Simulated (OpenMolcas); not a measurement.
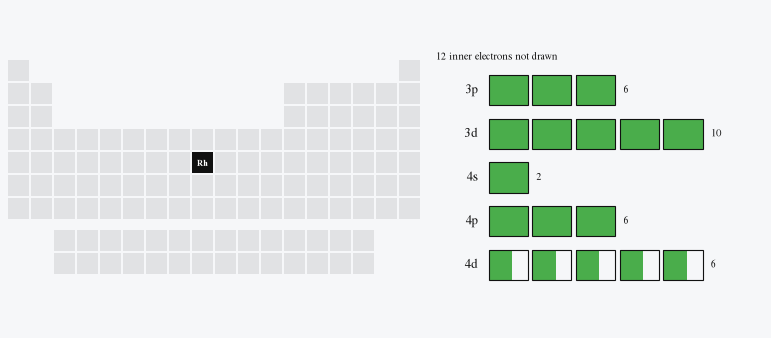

Left, the place of rhodium in the periodic table; right, the outer shells of the leading configuration of the lowest level: a box for each of the 2l + 1 orbitals, shaded by the share of the shell that is filled, with the electron count at the right.

**Multiconfigurational calculation: Rh³⁺ complex (part 1 of 2)**

System: Rh³⁺ with 6 ligands (F; octahedron, 2.046 Å), embedded in Cs2NaYF6 by model potentials and point charges, whose field is part of the energies.
Method: state-averaged CASSCF, active space 6 electrons in the shell 4d, basis ANO-RCC-VTZP on the metal and ANO-RCC-VDZP on the ligands, DKH2 scalar Hamiltonian, spin-orbit coupling by RASSI with atomic mean-field integrals (OpenMolcas).

### Input
```
&GATEWAY
Basis set
Rh.ANO-RCC-VTZP.
Rh1 0.0 0.0 0.0 Angstrom
End of basis
Basis set
F.ANO-RCC-VDZP.
L1 2.046000 0.000000 0.000000 Angstrom
L2 0.000000 2.046000 0.000000 Angstrom
L3 0.000000 0.000000 2.046000 Angstrom
End of basis
Basis set
Na.EMB-AIMP.Ruiperez.7s4p.1s1p.ECP.Cs2NaYF6.
PseudoCharge
* 3 symmetry-unique lattice sites within 7.6 angstrom
End of basis
Basis set
Cs.EMB-AIMP.Ruiperez.0s.0s.ECP.Cs2NaYF6.
PseudoCharge
* 16 symmetry-unique lattice sites within 7.6 angstrom
End of basis
Basis set
F.EMB-AIMP.Ruiperez.0s.0s.ECP.Cs2NaYF6.
PseudoCharge
* 27 symmetry-unique lattice sites within 7.6 angstrom
End of basis
Basis set
Y.EMB-AIMP.Ruiperez.0s.0s.ECP.Cs2NaYF6.
PseudoCharge
* 6 symmetry-unique lattice sites within 7.6 angstrom
End of basis
Symmetry
XYZ
AngMom=0.0 0.0 0.0
AMFI
RICD
XField
1537 Angstrom 0
* Evjen-weighted lattice charges
&SEWARD
&RASSCF
FileOrb=start.orb
Symmetry=1
Spin=5
nActEl=6 0 0
Inactive=24 24
Ras2=5 0
CIRoot=5 5 1
SDav=5
CIMx=300
Iter=150 100
PrWF=0.3
OrbListing=Nothing
MaxOrb=1
LevShft=1.0
>>> COPY $Project.JobIph JOB001
&RASSCF
FileOrb=start.orb
Symmetry=1
Spin=3
nActEl=6 0 0
Inactive=24 24
Ras2=5 0
CIRoot=45 45 1
SDav=45
CIMx=300
Iter=150 100
PrWF=0.3
OrbListing=Nothing
MaxOrb=0
LevShft=1.0
>>> COPY $Project.JobIph JOB002
&RASSCF
FileOrb=start.orb
Symmetry=1
Spin=1
nActEl=6 0 0
Inactive=24 24
Ras2=5 0
CIRoot=50 50 1
SDav=50
CIMx=300
Iter=150 100
PrWF=0.3
OrbListing=Nothing
MaxOrb=0
LevShft=1.0
>>> COPY $Project.JobIph JOB003
&RASSI
NrOfJobIphs=3 5 45 50
1 2 3 4 5
1 2 3 4 5 6 7 8 9 10 11 12 13 14 15 16 17 18 19 20 21 22 23 24 25 26 27
28 29 30 31 32 33 34 35 36 37 38 39 40 41 42 43 44 45
1 2 3 4 5 6 7 8 9 10 11 12 13 14 15 16 17 18 19 20 21 22 23 24 25 26 27
28 29 30 31 32 33 34 35 36 37 38 39 40 41 42 43 44 45 46 47 48 49 50
IphNames
JOB001
JOB002
JOB003
EJob
SpinOrbit
DIPRint=1.0
SOCoupling=1000.0
Subsets=2
Property=9
'ANGMOM' 1 'ANGMOM' 2 'ANGMOM' 3 'MLTPL  1' 1 'MLTPL  1' 2 'MLTPL  1' 3
'AMFI' 1 'AMFI' 2 'AMFI' 3
SOProperty=3
'ANGMOM' 1 'ANGMOM' 2 'ANGMOM' 3
```

The file start.orb holds starting orbitals from an earlier step. A driver script formed the levels outside the program, from RASSI's spin-orbit matrix and the active-space energies, averaged over the components of each term or state.

Hardware: 1 thread of Intel Xeon (Sapphire Rapids), 16 GiB of memory available, shared host.

Command:
```bash
OMP_NUM_THREADS=1 MOLCAS_MEM=2457 MOLCAS_PROJECT=a pymolcas a.inp > a.log  # once for each step of the input, in one work folder
```

### The program's output (extracts)
```
--- SEWARD ---
Basis set label: RH.ANO-RCC...7S6P4D2F1G.

      Electronic valence basis set:
      ------------------
      Associated Effective Charge  45.000000 au
      Associated Actual Charge     45.000000 au
      Nuclear Model: Point charge

      Shell  nPrim  nBasis  Cartesian Spherical Contaminant
         s      21       7        X
         p      18       6        X
         d      13       4                 X
         f       6       2                 X
         g       4       1                 X
                  Relativistic Douglas-Kroll-Hess integrals:
                    - DKH order of Hamiltonian: 2
                    - DKH order of Properties : 0
                  Atomic mean-field integrals
--- RASSCF ---
Wave function specifications:
      -----------------------------

      Number of closed shell electrons          96
      Number of electrons in active shells       6
      Max number of holes in RAS1 space          0
      Max nr of electrons in RAS3 space          0
      Number of inactive orbitals               48
      Number of active orbitals                  5
      Number of secondary orbitals             123
      Spin quantum number                      2.0
      State symmetry                             1
Orbital specifications:
      -----------------------

      Symmetry species                           1   2
                                                ag  au
      Frozen orbitals                            0   0
      Inactive orbitals                         24  24
      Active orbitals                            5   0
      RAS1 orbitals                              0   0
      RAS2 orbitals                              5   0
      RAS3 orbitals                              0   0
      Secondary orbitals                        61  62
      Deleted orbitals                           0   0
      Number of basis functions                 90  86
      Number of CSFs                             5
      Number of root(s) required                 5
      Iter CI   SX   CI       RASSCF       Energy    max ROT     max BLB   max BLB  Level Ln srch  Step   QN
          iter iter root      energy       change     param      element    value   shift minimum  type update
 Nr of preliminary CI iterations:   1
      Total energies have been shifted. Add                -5000.00 au
        1   1   11    0  -377.74784547    0.00E+00  -8.58E-02   29  35 1  3.78E-01*  1.28   0.00    SX    NO
        2   1   12    0  -378.63416269   -8.86E-01* -8.02E-02   29  35 1  1.12E-01*  0.95   0.00    SX    NO
        3   1   12    0  -378.76666427   -1.33E-01* -4.24E-02   24  27 1  3.86E-02*  0.81   0.00    SX    NO
        4   1   11    0  -378.78730661   -2.06E-02* -2.22E-02   24  27 1  2.02E-02*  0.78   0.00    SX    NO
        5   1   10    0  -378.79197922   -4.67E-03* -2.06E-02   24  27 1  1.10E-02*  0.77   2.02    LS   YES
        6   1   10    0  -378.79357511   -1.60E-03*  5.22E-03   28  34 1 -6.53E-03*  0.75   1.10    QN   YES
        7   1   10    0  -378.79390283   -3.28E-04*  3.48E-03    9  44 2 -2.69E-03*  0.75   1.68    LS   YES
        8   1   10    0  -378.79396676   -6.39E-05*  6.08E-04    8  43 2 -2.77E-03*  0.75   1.02    QN   YES
        9   1    9    0  -378.79399029   -2.35E-05*  4.72E-04    7  45 2 -7.24E-04*  0.75   1.14    QN   YES
       10   1    8    0  -378.79399338   -3.09E-06*  2.63E-04   12  42 2 -1.69E-04*  0.75   1.32    QN   YES
       11   1    7    0  -378.79399410   -7.19E-07* -1.28E-04    7  32 2 -9.04E-05   0.75   1.38    QN   YES
       12   1    7    0  -378.79399423   -1.29E-07* -3.77E-05    9  47 2  4.09E-05   0.75   1.25    QN   YES
       13   1    6    0  -378.79399424   -1.44E-08*  8.23E-06   24  44 2  9.79E-06   0.75   1.25    QN   YES
       14   1    5    0  -378.79399425   -1.24E-09  -1.86E-06   12  30 1  4.00E-06   0.75   2.50    QN   YES
      Convergence after 14 iterations
       15   1    5    0  -378.79399425   -2.47E-10  -1.86E-06   12  30 1  1.72E-06   0.75   2.50    QN   YES
      Natural orbitals and occupation numbers for root  1
      sym 1:   2.000000   1.000000   1.000000   1.000000   1.000000
      Natural orbitals and occupation numbers for root  2
      sym 1:   1.000000   2.000000   1.000000   1.000000   1.000000
      Natural orbitals and occupation numbers for root  3
      sym 1:   1.000000   2.000000   1.000000   1.000000   1.000000
::    RASSCF root number  1 Total energy:  -5378.82795738
::    RASSCF root number  2 Total energy:  -5378.82795738
::    RASSCF root number  3 Total energy:  -5378.82795738
::    RASSCF root number  4 Total energy:  -5378.74304954
::    RASSCF root number  5 Total energy:  -5378.74304954
--- RASSCF ---
Wave function specifications:
      -----------------------------

      Number of closed shell electrons          96
      Number of electrons in active shells       6
      Max number of holes in RAS1 space          0
      Max nr of electrons in RAS3 space          0
      Number of inactive orbitals               48
      Number of active orbitals                  5
      Number of secondary orbitals             123
      Spin quantum number                      1.0
      State symmetry                             1
Orbital specifications:
      -----------------------

      Symmetry species                           1   2
                                                ag  au
      Frozen orbitals                            0   0
      Inactive orbitals                         24  24
      Active orbitals                            5   0
      RAS1 orbitals                              0   0
      RAS2 orbitals                              5   0
      RAS3 orbitals                              0   0
      Secondary orbitals                        61  62
      Deleted orbitals                           0   0
      Number of basis functions                 90  86
      Number of CSFs                            45
      Number of root(s) required                45
      Iter CI   SX   CI       RASSCF       Energy    max ROT     max BLB   max BLB  Level Ln srch  Step   QN
          iter iter root      energy       change     param      element    value   shift minimum  type update
 Nr of preliminary CI iterations:   1
      Total energies have been shifted. Add                -5000.00 au
        1   1   10    0  -378.67641815    0.00E+00  -1.22E-02   16  29 1 -1.10E-02*  0.76   0.00    SX    NO
        2   1   10    0  -378.67774952   -1.33E-03*  7.50E-03   16  29 1 -6.76E-03*  0.76   0.00    SX    NO
        3   1    9    0  -378.67821481   -4.65E-04*  4.42E-03   16  29 1 -3.98E-03*  0.76   0.00    SX    NO
        4   1    9    0  -378.67838843   -1.74E-04* -2.67E-03   17  27 1  2.41E-03*  0.76   0.00    SX    NO
        5   1    9    0  -378.67845473   -6.63E-05* -3.93E-03   16  29 1 -1.43E-03*  0.76   2.50    LS   YES
        6   1    8    0  -378.67849594   -4.12E-05* -4.60E-04   18  30 1 -4.65E-04*  0.76   1.11    QN   YES
        7   1    7    0  -378.67849698   -1.05E-06*  2.08E-04   18  30 1 -2.61E-04*  0.76   1.33    QN   YES
        8   1    7    0  -378.67849725   -2.70E-07*  1.26E-04   18  30 1 -1.06E-04*  0.76   1.61    LS   YES
        9   1    7    0  -378.67849727   -1.70E-08* -1.27E-04   17  27 1 -7.43E-05   0.76   0.63    QN   YES
       10   1    6    0  -378.67849732   -4.59E-08*  6.07E-05   12  44 2 -2.53E-05   0.76   1.33    QN   YES
       11   1    5    0  -378.67849732   -7.31E-09  -1.36E-05   22  32 2 -8.76E-06   0.76   1.20    QN   YES
      Convergence after 11 iterations
       12   1    5    0  -378.67849732   -9.71E-10  -1.36E-05   22  32 2 -3.33E-06   0.76   1.20    QN   YES
      Natural orbitals and occupation numbers for root  1
      sym 1:   1.019384   1.971637   0.020284   1.017081   1.971615
      Natural orbitals and occupation numbers for root  2
      sym 1:   1.971637   0.020341   1.017023   1.971560   1.019439
      Natural orbitals and occupation numbers for root  3
      sym 1:   1.971637   1.971567   1.019432   1.017030   0.020334
::    RASSCF root number  1 Total energy:  -5378.82618339
::    RASSCF root number  2 Total energy:  -5378.82618339
::    RASSCF root number  3 Total energy:  -5378.82618339
::    RASSCF root number  4 Total energy:  -5378.80361541
::    RASSCF root number  5 Total energy:  -5378.80361541
::    RASSCF root number  6 Total energy:  -5378.80361541
::    RASSCF root number  7 Total energy:  -5378.74848811
::    RASSCF root number  8 Total energy:  -5378.74848811
::    RASSCF root number  9 Total energy:  -5378.74848811
::    RASSCF root number 10 Total energy:  -5378.74385128
::    RASSCF root number 11 Total energy:  -5378.74385128
::    RASSCF root number 12 Total energy:  -5378.74385128
::    RASSCF root number 13 Total energy:  -5378.73108397
::    RASSCF root number 14 Total energy:  -5378.73108397
::    RASSCF root number 15 Total energy:  -5378.73052693
::    RASSCF root number 16 Total energy:  -5378.73052693
::    RASSCF root number 17 Total energy:  -5378.73052693
::    RASSCF root number 18 Total energy:  -5378.71651466
::    RASSCF root number 19 Total energy:  -5378.71651466
::    RASSCF root number 20 Total energy:  -5378.71651466
::    RASSCF root number 21 Total energy:  -5378.68440058
::    RASSCF root number 22 Total energy:  -5378.66462761
::    RASSCF root number 23 Total energy:  -5378.66462761
::    RASSCF root number 24 Total energy:  -5378.66462761
::    RASSCF root number 25 Total energy:  -5378.66195612
::    RASSCF root number 26 Total energy:  -5378.66195612
::    RASSCF root number 27 Total energy:  -5378.64893520
::    RASSCF root number 28 Total energy:  -5378.64893520
::    RASSCF root number 29 Total energy:  -5378.64893520
::    RASSCF root number 30 Total energy:  -5378.64556394
--- RASSCF ---
Wave function specifications:
      -----------------------------

      Number of closed shell electrons          96
      Number of electrons in active shells       6
      Max number of holes in RAS1 space          0
      Max nr of electrons in RAS3 space          0
      Number of inactive orbitals               48
      Number of active orbitals                  5
      Number of secondary orbitals             123
      Spin quantum number                      0.0
      State symmetry                             1
Orbital specifications:
      -----------------------

      Symmetry species                           1   2
                                                ag  au
      Frozen orbitals                            0   0
      Inactive orbitals                         24  24
      Active orbitals                            5   0
      RAS1 orbitals                              0   0
      RAS2 orbitals                              5   0
      RAS3 orbitals                              0   0
      Secondary orbitals                        61  62
      Deleted orbitals                           0   0
      Number of basis functions                 90  86
      Number of CSFs                            50
      Number of root(s) required                50
      Iter CI   SX   CI       RASSCF       Energy    max ROT     max BLB   max BLB  Level Ln srch  Step   QN
          iter iter root      energy       change     param      element    value   shift minimum  type update
 Nr of preliminary CI iterations:   1
      Total energies have been shifted. Add                -5000.00 au
        1   1   10    0  -378.62183078    0.00E+00  -5.38E-03   25  32 1 -6.19E-03*  0.75   0.00    SX    NO
        2   1    9    0  -378.62219058   -3.60E-04*  3.51E-03   25  32 1 -3.27E-03*  0.75   0.00    SX    NO
        3   1    9    0  -378.62232055   -1.30E-04*  2.32E-03   25  32 1 -1.96E-03*  0.75   0.00    SX    NO
        4   1    9    0  -378.62237071   -5.02E-05*  1.54E-03   19  25 1 -1.30E-03*  0.74   0.00    SX    NO
        5   1    9    0  -378.62239063   -1.99E-05*  2.28E-03   19  25 1 -8.62E-04*  0.74   2.50    LS   YES
        6   1    7    0  -378.62240377   -1.31E-05* -5.30E-04   18  30 1 -2.77E-04*  0.74   1.17    QN   YES
        7   1    7    0  -378.62240436   -5.84E-07*  2.28E-04   18  30 1 -1.58E-04*  0.74   1.40    QN   YES
        8   1    6    0  -378.62240452   -1.60E-07*  2.17E-04   18  30 1 -6.31E-05   0.74   1.95    LS   YES
        9   1    7    0  -378.62240452   -7.58E-09   1.44E-04   19  25 1  4.41E-05   0.74   0.55    QN   YES
      Convergence after  9 iterations
       10   1    7    0  -378.62240456   -4.02E-08*  1.44E-04   18  32 2  1.43E-05   0.74   0.55    QN   YES
      Natural orbitals and occupation numbers for root  1
      sym 1:   1.983370   0.024946   0.024946   1.983370   1.983370
      Natural orbitals and occupation numbers for root  2
      sym 1:   0.027250   1.988071   0.993996   1.981233   1.009449
      Natural orbitals and occupation numbers for root  3
      sym 1:   1.988059   1.978901   0.991648   1.011806   0.029586
::    RASSCF root number  1 Total energy:  -5378.86972555
::    RASSCF root number  2 Total energy:  -5378.79395874
::    RASSCF root number  3 Total energy:  -5378.79395874
::    RASSCF root number  4 Total energy:  -5378.79395874
::    RASSCF root number  5 Total energy:  -5378.75005125
::    RASSCF root number  6 Total energy:  -5378.75005125
::    RASSCF root number  7 Total energy:  -5378.75005125
::    RASSCF root number  8 Total energy:  -5378.70824657
::    RASSCF root number  9 Total energy:  -5378.70824657
::    RASSCF root number 10 Total energy:  -5378.70824657
::    RASSCF root number 11 Total energy:  -5378.70752141
::    RASSCF root number 12 Total energy:  -5378.70752141
::    RASSCF root number 13 Total energy:  -5378.70261777
::    RASSCF root number 14 Total energy:  -5378.68117968
::    RASSCF root number 15 Total energy:  -5378.68117968
::    RASSCF root number 16 Total energy:  -5378.68117968
::    RASSCF root number 17 Total energy:  -5378.67716578
::    RASSCF root number 18 Total energy:  -5378.67379749
::    RASSCF root number 19 Total energy:  -5378.67379749
::    RASSCF root number 20 Total energy:  -5378.67379749
::    RASSCF root number 21 Total energy:  -5378.64224431
::    RASSCF root number 22 Total energy:  -5378.64224431
::    RASSCF root number 23 Total energy:  -5378.63110928
::    RASSCF root number 24 Total energy:  -5378.63110928
::    RASSCF root number 25 Total energy:  -5378.63110928
::    RASSCF root number 26 Total energy:  -5378.61400991
::    RASSCF root number 27 Total energy:  -5378.61400991
::    RASSCF root number 28 Total energy:  -5378.60888706
::    RASSCF root number 29 Total energy:  -5378.60299101
::    RASSCF root number 30 Total energy:  -5378.59593746
```

(Continued in part 2.) Outcome of the run: converged.

Timing: the OpenMolcas run behind this (15 atoms in its input) needed 56 s on one thread of Intel Xeon Platinum 8488C (Sapphire Rapids). The machine was shared with other jobs, which can slow a run.
